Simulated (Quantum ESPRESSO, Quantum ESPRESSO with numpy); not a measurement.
# SnCl2 (invented, CdI2 type): band edges, effective masses and transport, part 5 of 5

Aim: where do the bands of SnCl2 (invented, CdI2 type) have their extrema, how heavy are electrons and holes, and what Seebeck coefficient follows?

Quantum ESPRESSO 7.5; DFT PBEsol, scalar-relativistic, plane waves, PseudoDojo norm-conserving pseudopotentials.

So far, gap on the ground-state mesh (eV): step 2 (a first look on a coarse mesh) 2.25; step 3 (relaxation) 2.06. The relaxed cell has a = 4.172, c = 6.155 Å (conventional setting).

## Step 7: Effective masses

Central differences along 13 directions give the curvature at each extremum. Two step lengths are used, which the caption names.

bands.in

```
&CONTROL
  verbosity = 'high'
  calculation = 'bands'
  prefix      = 'x'
  outdir      = './tmp'
  pseudo_dir  = './pseudo'
/
&SYSTEM
  nbnd = 23
  ibrav       = 0
  nat         = 3
  ntyp        = 2
  ecutwfc     = 72.0
  occupations = 'fixed'
/
&ELECTRONS
  diago_full_acc = .true.
  diago_thr_init = 1.0d-9
  conv_thr         = 1.0d-12
  mixing_beta      = 0.7
  electron_maxstep = 100
/
ATOMIC_SPECIES
 Sn    118.7100  Sn.upf
 Cl     35.4500  Cl.upf
CELL_PARAMETERS angstrom
     4.172219338    0.000000000    0.000000000
    -2.086109669    3.613247937    0.000000000
     0.000000000    0.000000000    6.154835671
ATOMIC_POSITIONS crystal
 Sn     0.000000000   0.000000000   0.000000000
 Cl     0.333333333   0.666666667   0.245256746
 Cl     0.666666667   0.333333333   0.754743254
K_POINTS crystal
 106
   0.000000000  0.000000000 -0.500000000 1
   0.026561173 -0.013280587 -0.500000000 1
   0.000000000  0.023002651 -0.500000000 1
   0.000000000  0.000000000 -0.460817099 1
   0.018781586  0.006874537 -0.500000000 1
   0.018781586 -0.025656123 -0.500000000 1
   0.018781586 -0.009390793 -0.472293505 1
   0.018781586 -0.009390793 -0.527706495 1
      [... 98 more points cut here ...]
```

Started as:

```bash
$ OMP_NUM_THREADS=1 mpirun -n 4 pw.x -nk 4 -in bands.in > bands.out
```

Output:

```text
[banner, memory and clock lines left out]
Program PWSCF v.7.5

     Atomic positions and unit cell read from directory:
     ./tmp/x.save/

     Message from routine setup:
     using ibrav=0 with symmetry is DISCOURAGED, use correct ibrav instead

     G-vector sticks info

     bravais-lattice index     =            0
     lattice parameter (alat)  =       7.8844  a.u.
     unit-cell volume          =     626.1494 (a.u.)^3
     number of atoms/cell      =            3
     number of atomic types    =            2
     number of electrons       =        28.00
     number of Kohn-Sham states=           23
     kinetic-energy cutoff     =      72.0000  Ry
     charge density cutoff     =     288.0000  Ry
     Exchange-correlation= PBESOL
                           (   1   4  10   8   0   0   0)

     celldm(1)=   7.884352  celldm(2)=   0.000000  celldm(3)=   0.000000
     celldm(4)=   0.000000  celldm(5)=   0.000000  celldm(6)=   0.000000

     crystal axes: (cart. coord. in units of alat)
               a(1) = (   1.000000   0.000000   0.000000 )
               a(2) = (  -0.500000   0.866025   0.000000 )
               a(3) = (   0.000000   0.000000   1.475195 )

     reciprocal axes: (cart. coord. in units 2 pi/alat)
               b(1) = (  1.000000  0.577350 -0.000000 )
               b(2) = (  0.000000  1.154701  0.000000 )
               b(3) = (  0.000000 -0.000000  0.677877 )

     PseudoPot. # 1 for Sn read from file:
     ./pseudo/Sn.upf
     Pseudo is Norm-conserving + core correction, Zval = 14.0
     Using radial grid of 1628 points,  6 beta functions with:
                l(1) =   0
                l(2) =   0
                l(3) =   1
                l(4) =   1
                l(5) =   2
                l(6) =   2

     PseudoPot. # 2 for Cl read from file:
     ./pseudo/Cl.upf
     Pseudo is Norm-conserving + core correction, Zval =  7.0
     Using radial grid of 1028 points,  6 beta functions with:
                l(1) =   0
                l(2) =   0
                l(3) =   1
                l(4) =   1
                l(5) =   2
                l(6) =   2

     atomic species   valence    mass     pseudopotential
     Sn               14.00   118.71000     Sn( 1.00)
     Cl                7.00    35.45000     Cl( 1.00)

     12 Sym. Ops., with inversion, found

   Cartesian axes

     site n.     atom                  positions (alat units)
         1        Sn     tau(   1) = (   0.0000000   0.0000000   0.0000000  )
         2        Cl     tau(   2) = (  -0.0000000   0.5773503   0.3618014  )
         3        Cl     tau(   3) = (   0.5000000   0.2886751   1.1133932  )

   Crystallographic axes

     site n.     atom                  positions (cryst. coord.)
         1        Sn     tau(   1) = (  0.0000000  0.0000000  0.0000000  )
         2        Cl     tau(   2) = (  0.3333333  0.6666667  0.2452567  )
         3        Cl     tau(   3) = (  0.6666667  0.3333333  0.7547433  )

     number of k points=   106
                       cart. coord. in units 2pi/alat
        k(    1) = (   0.0000000   0.0000000  -0.3389383), wk =   0.0188679
        k(    2) = (   0.0265612  -0.0000000  -0.3389383), wk =   0.0188679
        k(    3) = (   0.0000000   0.0265612  -0.3389383), wk =   0.0188679
        k(    4) = (   0.0000000   0.0000000  -0.3123771), wk =   0.0188679
        k(    5) = (   0.0187816   0.0187816  -0.3389383), wk =   0.0188679
        k(    6) = (   0.0187816  -0.0187816  -0.3389383), wk =   0.0188679
        [...]

                       cryst. coord.
        k(    1) = (   0.0000000   0.0000000  -0.5000000), wk =   0.0188679
        k(    2) = (   0.0265612  -0.0132806  -0.5000000), wk =   0.0188679
        k(    3) = (   0.0000000   0.0230027  -0.5000000), wk =   0.0188679
        k(    4) = (   0.0000000   0.0000000  -0.4608171), wk =   0.0188679
        k(    5) = (   0.0187816   0.0068745  -0.5000000), wk =   0.0188679
        k(    6) = (   0.0187816  -0.0256561  -0.5000000), wk =   0.0188679
        [...]

     Dense  grid:    51639 G-vectors     FFT dimensions: (  45,  45,  64)

     Dynamical RAM for                 wfc:       2.27 MB

     Dynamical RAM for     wfc (w. buffer):       2.27 MB

     Dynamical RAM for           str. fact:       1.58 MB

     Dynamical RAM for           local pot:       0.00 MB

     Dynamical RAM for          nlocal pot:       5.32 MB

     Dynamical RAM for                qrad:       2.73 MB

     Dynamical RAM for          rho,v,vnew:       5.33 MB

     Dynamical RAM for           G-vectors:       3.35 MB

     Dynamical RAM for          h,s,v(r/c):       0.10 MB

     Dynamical RAM for          <psi|beta>:       0.02 MB

     Dynamical RAM for                 psi:       4.53 MB

     Dynamical RAM for                hpsi:       4.53 MB

     Dynamical RAM for      wfcinit/wfcrot:       4.55 MB

     The potential is recalculated from file :
     ./tmp/x.save/charge-density

     Starting wfcs are   17 randomized atomic wfcs +    6 random wfcs

     Band Structure Calculation
     Davidson diagonalization with overlap

     Computing kpt #:     1  of    27 on this pool

     Computing kpt #:     2  of    27 on this pool

     Computing kpt #:     3  of    27 on this pool

     Computing kpt #:     4  of    27 on this pool

     Computing kpt #:     5  of    27 on this pool

     Computing kpt #:     6  of    27 on this pool

     Computing kpt #:     7  of    27 on this pool

     Computing kpt #:     8  of    27 on this pool

     Computing kpt #:     9  of    27 on this pool

     Computing kpt #:    10  of    27 on this pool

     Computing kpt #:    11  of    27 on this pool

     Computing kpt #:    12  of    27 on this pool

     Computing kpt #:    13  of    27 on this pool

     Computing kpt #:    14  of    27 on this pool

     Computing kpt #:    15  of    27 on this pool

     Computing kpt #:    16  of    27 on this pool

[...]
Computing kpt #:    20  of    27 on this pool

     Computing kpt #:    21  of    27 on this pool

     Computing kpt #:    22  of    27 on this pool

     Computing kpt #:    23  of    27 on this pool

     Computing kpt #:    24  of    27 on this pool

     Computing kpt #:    25  of    27 on this pool

     Computing kpt #:    26  of    27 on this pool

     Computing kpt #:    27  of    27 on this pool

     ethr =  1.00E-09,  avg # of iterations = 34.6

     End of band structure calculation

          k = 0.0000 0.0000-0.3389 (  6488 PWs)   bands (ev):

   -17.3883 -17.3749 -17.3749 -17.3674 -17.3674 -11.3963 -11.0396  -2.6112
     0.7786   0.8565   0.8565   1.0371   1.0371   2.7413   5.2852   7.1232
     7.1232  11.6346  11.6482  11.7357  11.7357  13.1735  13.9771

          k = 0.0266-0.0000-0.3389 (  6478 PWs)   bands (ev):

   -17.3883 -17.3750 -17.3749 -17.3674 -17.3673 -11.3947 -11.0386  -2.6145
     0.7751   0.8465   0.8499   1.0334   1.0396   2.7441   5.3008   7.1212
     7.1290  11.5609  11.6517  11.7441  11.7779  13.1887  13.9894

          k = 0.0000 0.0266-0.3389 (  6482 PWs)   bands (ev):

   -17.3883 -17.3750 -17.3749 -17.3674 -17.3673 -11.3947 -11.0386  -2.6145
     0.7751   0.8471   0.8494   1.0333   1.0396   2.7441   5.3008   7.1212
     7.1290  11.5609  11.6517  11.7441  11.7779  13.1887  13.9894

          k = 0.0000 0.0000-0.3124 (  6476 PWs)   bands (ev):

   -17.3883 -17.3749 -17.3749 -17.3674 -17.3674 -11.3981 -11.0375  -2.6135
     0.7859   0.8570   0.8570   1.0363   1.0363   2.7334   5.2885   7.1248
     7.1248  11.4966  11.7410  11.7410  11.7780  13.1933  13.9728

     [... levels at further points cut ...]
          k = 0.3640 0.5467-0.3696 (  6468 PWs)   bands (ev):

   -17.3925 -17.3877 -17.3764 -17.3620 -17.3584 -10.9304 -10.8979  -3.2616
    -0.6828  -0.6286  -0.1456   1.2646   1.2999   3.2067   7.1792   7.2944
     7.7852  11.3267  11.6800  11.7929  12.6316  13.4626  13.5560

     XML data file, pseudopotentials, collected wavefunctions
```

The job ended after 48 s (4 MPI ranks of Arm Neoverse V1, shared host; peak memory 0.09 GiB).

This step gave:

| Property | Result |
| --- | --- |
| gap | 2.057 eV |
| least direct gap at the extrema | 2.544 eV |

Principal masses from central differences at 0.008 and 0.03 1/Å; none where several bands meet, where no mass tensor could be fitted or where the gap at the point is too small for a parabola; 0.04 and 0.08 1/Å away from Γ, extrapolated to zero step, since the plane-wave count jumps with k. Band extrema:

```csv
band,point,k1,k2,k3,valleys in the zone,degeneracy,E - E_VBM (eV),direct gap there (eV),m1 (m_e),m2 (m_e),m3 (m_e),DOS mass of one valley (m_e),conductivity mass (m_e),non-parabolicity (1/eV)
conduction,A,0,0,-0.5,1,1,2.057,2.544,0.387,0.387,1.8,0.646,0.524,-
valence,H,0.3333,0.3333,-0.5,2,1,0,4.009,1.01,1.01,1.69,1.2,1.17,-
```

Cartesian directions of the cell. Directional masses, by row:

```csv
band,point,branch from the edge,offset from the edge (eV),m along 100 (m_e),m along 010 (m_e),m along 001 (m_e),m along 110 (m_e),m along 101 (m_e),m along 011 (m_e),m along 111 (m_e)
conduction,A,1,0,0.387,0.387,1.8,0.387,0.637,0.637,0.524
valence,H,1,0,1.01,1.01,1.69,1.01,1.26,1.26,1.16
```

The band alignment (eV, zero at the valence-band maximum):

```csv
,energy (eV)
conduction A,2.06
valence H,0.00
```

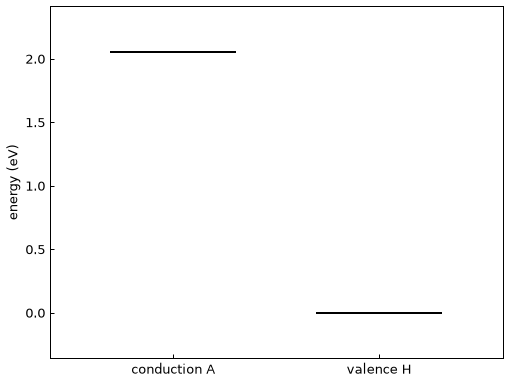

Band alignment.

The refined gap is 2.057 eV, within a few meV of the value on the ground-state mesh.

## Step 8: Transport from the interpolated bands

Boltzmann transport with one relaxation time: doping only moves the chemical potential, and τ drops out of the Seebeck and Hall coefficients.

This step: DFT PBEsol, scalar-relativistic, plane waves, PseudoDojo norm-conserving pseudopotentials (Quantum ESPRESSO with numpy post-processing).

Numbers from this step:

* hole density-of-states mass at 300 K: 2.11 m_e, all valleys
* electron density-of-states mass at 300 K: 0.676 m_e, all valleys; rough where light
* gap used: 2.057 eV

Rigid bands, constant relaxation time; rows that the mesh does not resolve are left out; y agrees with x. Transport, by row, the first 40 of 48 rows:

```csv
T (K),"doping (cm^-3, + holes)",mu - E_VBM (eV),S x (uV/K),S z (uV/K),sigma/tau x (1/(Ω m s)),sigma/tau z (1/(Ω m s)),kappa_e/tau x (W/(m K s)),kappa_e/tau z (W/(m K s)),S² sigma/tau x (W/(m K² s)),S² sigma/tau z (W/(m K² s)),"R_H, B along z (cm³/C)",Lorenz number (1e-8 V²/K²),conductivity mass (m_e),minority/majority carriers,mean S with tau ~ 1/DOS (uV/K)
300,-1.00e21,2.474,-19.5,-6,5.20e19,2.08e18,3.70e14,1.56e13,1.98e10,75700000,-0.00611,2.37,0.797,2.10e-43,-11.7
300,-3.00e20,2.259,-59.1,-17.6,1.84e19,1.80e18,1.27e14,1.13e13,6.45e10,5.58e8,-0.0207,2.28,0.656,2.90e-39,-30.6
300,-1.00e20,2.16,-100.3,-74.3,6.52e18,9.92e17,4.42e13,5.56e12,6.56e10,5.47e9,-0.0623,2.23,0.602,3.90e-37,-55.3
300,-3.00e19,2.095,-171.2,-153.2,2.03e18,3.55e17,1.27e13,1.84e12,5.94e10,8.32e9,-0.208,2.06,0.575,1.70e-35,-120.4
300,-1.00e19,2.055,-253.9,-238.1,6.85e17,1.24e17,4.10e12,6.18e11,4.42e10,7.06e9,-0.624,1.97,0.565,2.30e-34,-199.7
300,-3.00e18,2.019,-353.1,-338,2.07e17,3.81e16,1.21e12,1.86e11,2.58e10,4.35e9,-2.08,1.93,0.561,3.10e-33,-297.4
300,-1.00e18,1.99,-446.4,-431.5,6.91e16,1.28e16,4.03e11,6.18e10,1.38e10,2.38e9,-6.24,1.92,0.56,2.90e-32,-390.2
300,-1.00e17,1.929,-644.2,-629.4,6.91e15,1.28e15,4.02e10,6.18e9,2.87e9,5.07e8,-62.4,1.91,0.56,3.00e-30,-587.8
300,1.00e17,0.1717,790.3,778.2,2.42e15,1.30e15,1.42e10,6.47e9,1.51e9,7.90e8,56.7,1.89,1.38,3.00e-30,725.8
300,1.00e18,0.1121,592,579.9,2.42e16,1.30e16,1.42e11,6.47e10,8.48e9,4.38e9,5.67,1.89,1.38,3.00e-32,527.5
300,3.00e18,0.0835,497.6,485.5,7.25e16,3.90e16,4.26e11,1.94e11,1.80e10,9.20e9,1.89,1.9,1.38,3.30e-33,433.1
300,1.00e19,0.0516,394.8,382.5,2.41e17,1.30e17,1.42e12,6.47e11,3.76e10,1.90e10,0.565,1.9,1.38,2.80e-34,330.5
300,3.00e19,0.0211,302.9,290.2,7.18e17,3.84e17,4.29e12,1.94e12,6.59e10,3.23e10,0.187,1.93,1.39,2.90e-35,239
300,1.00e20,-0.0172,208.1,194,2.34e18,1.23e18,1.45e13,6.43e12,1.01e11,4.62e10,0.055,2,1.43,2.00e-36,145
300,3.00e20,-0.0632,135.6,117.7,6.62e18,3.29e18,4.43e13,1.85e13,1.22e11,4.56e10,0.0172,2.16,1.53,1.10e-37,71.8
300,1.00e21,-0.1362,87.1,57.6,1.88e19,7.80e18,1.41e14,4.98e13,1.42e11,2.59e10,0.00411,2.44,1.86,2.00e-39,10.2
600,-1.00e21,2.47,-39.6,-18,5.08e19,2.12e18,6.69e14,3.47e13,7.98e10,6.91e8,-0.00611,2.2,0.814,5.30e-22,-23.3
600,-3.00e20,2.246,-103.9,-47.8,1.80e19,1.57e18,2.17e14,1.60e13,1.94e11,3.58e9,-0.0207,2,0.677,1.30e-19,-66
600,-1.00e20,2.134,-172.9,-124.1,6.30e18,7.88e17,7.55e13,6.47e12,1.88e11,1.21e10,-0.0623,1.96,0.631,3.50e-18,-115.5
600,-3.00e19,2.049,-262.7,-219.8,1.94e18,2.75e17,2.28e13,2.09e12,1.34e11,1.33e10,-0.208,1.92,0.612,6.10e-17,-199.5
600,-1.00e19,1.984,-352.7,-311.8,6.50e17,9.58e16,7.58e12,7.13e11,8.09e10,9.32e9,-0.625,1.89,0.605,6.30e-16,-287.8
600,-3.00e18,1.92,-454.7,-414.6,1.96e17,2.92e16,2.27e12,2.15e11,4.05e10,5.02e9,-2.08,1.89,0.603,7.30e-15,-389.3
600,-1.00e18,1.862,-548.9,-508.9,6.53e16,9.78e15,7.57e11,7.19e10,1.97e10,2.53e9,-6.25,1.88,0.602,6.70e-14,-483.3
600,-1.00e17,1.743,-747.1,-707.2,6.53e15,9.80e14,7.57e10,7.20e9,3.64e9,4.90e8,-62.5,1.88,0.602,6.70e-12,-681.4
600,1.00e17,0.4128,916.7,884.4,1.91e15,8.58e14,2.31e10,8.33e9,1.60e9,6.71e8,49,1.94,1.81,6.80e-12,822.1
600,1.00e18,0.2937,718.3,686,1.91e16,8.57e15,2.31e11,8.32e10,9.83e9,4.03e9,4.9,1.94,1.81,6.70e-14,623.7
600,3.00e18,0.2368,623.7,591.4,5.72e16,2.57e16,6.92e11,2.50e11,2.22e10,8.99e9,1.63,1.94,1.81,7.50e-15,529.1
600,1.00e19,0.1742,520.4,488,1.90e17,8.54e16,2.30e12,8.31e11,5.15e10,2.03e10,0.488,1.95,1.82,6.70e-16,425.7
600,3.00e19,0.1165,426.9,394.4,5.68e17,2.54e17,6.88e12,2.48e12,1.03e11,3.95e10,0.162,1.95,1.83,7.30e-17,331.9
600,1.00e20,0.0512,327.1,294,1.86e18,8.20e17,2.26e13,8.17e12,1.99e11,7.08e10,0.0476,1.96,1.86,6.20e-18,231.2
600,3.00e20,-0.0135,242.6,208.5,5.35e18,2.26e18,6.52e13,2.36e13,3.15e11,9.82e10,0.0149,1.98,1.96,5.90e-19,144.3
600,1.00e21,-0.0967,165.8,131.7,1.58e19,5.91e18,1.87e14,6.90e13,4.35e11,1.02e11,0.00361,1.96,2.25,3.50e-20,62.6
900,-1.00e21,2.461,-59.8,-50.5,4.90e19,2.22e18,9.06e14,6.78e13,1.75e11,5.66e9,-0.00609,2.08,0.843,1.20e-14,-33
900,-3.00e20,2.225,-137.2,-79.8,1.73e19,1.35e18,2.81e14,2.04e13,3.25e11,8.62e9,-0.0208,1.8,0.707,8.60e-13,-96
900,-1.00e20,2.093,-218.4,-161.2,6.03e18,6.22e17,9.62e13,7.16e12,2.88e11,1.62e10,-0.0625,1.75,0.667,1.40e-11,-162.8
900,-3.00e19,1.982,-315.5,-260.5,1.84e18,2.11e17,2.92e13,2.21e12,1.83e11,1.43e10,-0.208,1.73,0.651,2.00e-10,-254.4
900,-1.00e19,1.892,-408.1,-353.9,6.18e17,7.30e16,9.77e12,7.43e11,1.03e11,9.14e9,-0.626,1.72,0.646,1.90e-9,-345.4
900,-3.00e18,1.796,-511,-457.2,1.86e17,2.22e16,2.93e12,2.23e11,4.85e10,4.63e9,-2.09,1.72,0.645,2.10e-8,-447.8
900,-1.00e18,1.711,-605.5,-551.7,6.19e16,7.42e15,9.78e11,7.46e10,2.27e10,2.26e9,-6.26,1.72,0.644,1.90e-7,-542.1
900,-1.00e17,1.532,-803.8,-750,6.19e15,7.43e14,9.80e10,7.53e9,4.00e9,4.18e8,-62.6,1.72,0.644,1.90e-5,-740.3
```

Mean of the diagonal. Seebeck coefficient against p-type doping:

```csv
p-type doping (cm^-3),300 K (μV/K),600 K (μV/K),900 K (μV/K)
1.0e17,786,906,977
1.0e18,588,708,779
3.0e18,494,613,684
1.0e19,391,510,581
3.0e19,299,416,487
1.0e20,203,316,384
3.0e20,130,231,294
1.0e21,77.2,154,202
```

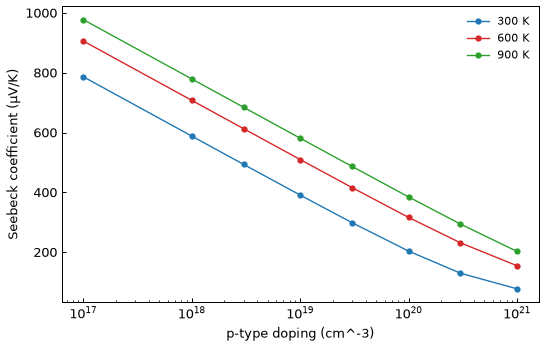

Seebeck coefficient, plotted against p-type doping.

The density of states has structure finer than the step of the table below, so its rows give means over 0.5 eV, whole bins alone (the curve runs from -1.5 to 3.54 eV). Peaks (eV: height): -0.26: 7.53, 3.20: 2.76.

The density of states by energy, zero at the valence-band maximum; means over each step:

```csv
energy (eV),density of states (states/eV/cell)
-1.0,0.0856
-0.5,3.12
0.0,0.799
0.5,0
1.0,0
1.5,0
2.0,0.0490
2.5,0.361
3.0,1.68
```

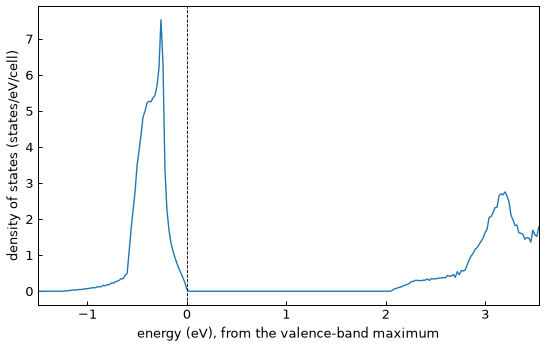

Density of states, plotted against energy.

Settings: bands on 18×18×10 points, 1868 star functions (5 a point), sums on 96×96×55; no shift of the gap.

The thermal density-of-states mass of electrons, 0.68 mₑ, agrees with 0.65 mₑ from the curvature and the valley count.

## Step 9: Outcome

```json
{
 "gap": "2.057 eV, indirect",
 "valence-band maximum": "H",
 "conduction-band minimum": "A",
 "electron masses (mₑ)": "0.387, 0.387, 1.8",
 "hole masses (mₑ)": "1.01, 1.01, 1.69",
 "hole valleys": "2",
 "Seebeck coefficient at 300 K, n-type 1e19 cm⁻³ (x, y, z)": "-254, -254, -238 µV/K",
 "Seebeck coefficient at 300 K, p-type 1e19 cm⁻³ (x, y, z)": "395, 395, 382 µV/K"
}
```

In words: SnCl2 (invented, CdI2 type) has an indirect gap of 2.06 eV at this level, from H to A, with conductivity masses of 0.52 mₑ (from the curvature) for electrons and 1.2 mₑ for holes. The conduction valley is strongly anisotropic: its heaviest mass is 4.7 times its lightest. At 1e20 cm⁻³ and 300 K the power factor over τ is larger for holes, by a factor of 1.8; equal relaxation times are assumed, which favours heavy bands. Between 1e17 and 1e18 cm⁻³ the Seebeck coefficient of holes falls by 198 µV/K, the (k/e) ln 10 = 198 µV/K a decade of a non-degenerate gas. The Lorenz number goes from 1.89 there (1.86 for one parabolic band at constant τ) to 2.44 at 1e21 cm⁻³, near the degenerate limit of 2.44, in 1e-8 V²/K². Semilocal functionals usually give gaps that are too small, and light masses that are too light along with them. Spin–orbit coupling is left out, which can shift and split bands of the heavier elements. The structure was built on a prototype and is not known to exist; its stability against other structures was not tested. If the crystal is layered, the relaxed spacing and all that follows from it lack the dispersion forces that bind the layers.

[Launcher and loader lines and one remark on files are left out of these logs.]

[Logs are printed without paths, hosts, clocks, repeated set-up lines and the standing remarks that a program may print on its own settings, such as how far it seeks lower states.]

[Hosts, paths, dates, database ids (printed as entryN), source tags and the programs' standing remarks are cut or masked in the printed files.]
